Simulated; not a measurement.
Run report: Hf, geometry relaxation

- system: Hf (2 atoms in the cell)
- method: DFT, PBEsol, plane waves, PAW

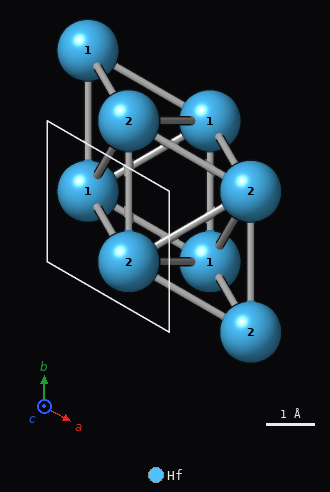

**Figure 1.** The structure as given in the input (ball-and-stick view of the cell of the calculation, repeated 2 × 2 × 1, along the c axis; atoms are numbered from 1 in the order of the input). An atom can appear more than once, as a periodic image.

## What the run reported

```json
{"quantity": "outcome", "value": "refused by the program"}
{"quantity": "space group (tolerance 0.01 Å)", "value": "P6₃/mmc (194)"}
{"quantity": "hardware", "value": "1 thread of Arm Neoverse V1, 112 GiB of memory available, shared host"}
```

A setting was made wrong on purpose: no occupation method (`scf.occupations`). The program refused the input: “YAML parse error: `scf.occupations.method` is required: fixed only where the cell keeps a band gap throughout the run, explicit beside scf.occupations.values (under evaluate: without them), else a smearing such as fermi_dirac (scf.occupations.width is optional; its entry in the input reference gives the default)”

## The input
```yaml
crystal:
  lattice:
    - [2.9800041459, 0.0, 0.0]
    - [-1.4900020729, 2.5807592937, 0.0]
    - [0.0, 0.0, 4.7195271466]
  atoms:
    - { symbol: Hf, position: [0.3333333333, 0.6666666667, 0.25] }
    - { symbol: Hf, position: [0.6666666667, 0.3333333333, 0.75] }
kpoints:
  mp_grid: { grid: [15, 15, 9] }
scf:
  max_iter: 80
hamiltonian:
  xc: pbesol
  pseudopotentials: { kind: paw }
output:
  forces: true
  stress: true
relax:
  f_tol: 0.005
  max_steps: 30
  cell: { stress_tol: 0.08, fix: [volume] }
```

Run as:
```bash
dft run input.yaml --threads 1 --pin off --max-ram 2048MiB --backend cpu --events-out ev --progress --plain --runs-dir out
```

## The program's output
```
Error: YAML parse error: `scf.occupations.method` is required: fixed only where the cell keeps a band gap throughout the run, explicit beside scf.occupations.values (under evaluate: without them), else a smearing such as fermi_dirac (scf.occupations.width is optional; its entry in the input reference gives the default)
```

The run behind this (2 atoms in its input) lasted 0.03 s of wall time on one thread of Arm Neoverse V1. The machine was shared, and the program was a development build.
